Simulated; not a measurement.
# Bond angles in amorphous Al₂O₃

Amorphous Al₂O₃ at 3.03 g/cm³. The cell comes from a melt at 4500 K, run with the pair potential of Pedone and co-workers (2006) and cooled to 300 K at 20 K/ps. After that cell and atoms were relaxed with PBE.

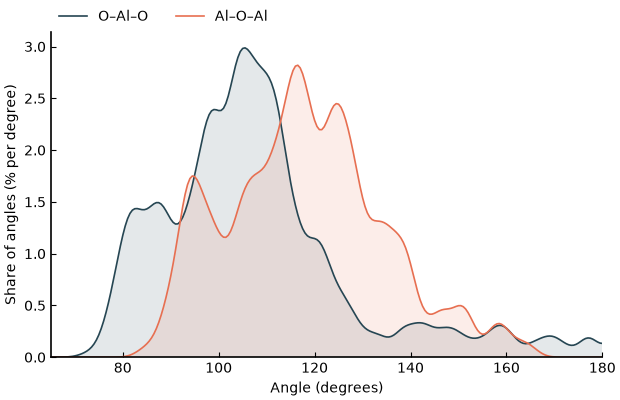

The O–Al–O angles average 107.8° with a standard deviation of 20.2°; 64 % of the Al atoms have four neighbours, 35 % five and 1 % six, counted to 2.3 Å. The Al–O–Al angles average 118.2° with a standard deviation of 16.5°. The curves are smoothed by 2°.

Values given without a source come from calculations.

Run time: 5.3 min on 4 threads of Intel Xeon 6975P-C (Granite Rapids), shared host (cell relaxation, PBE, Al2O3, 180 atoms, k-mesh 1×1×1, cutoff 420 eV).
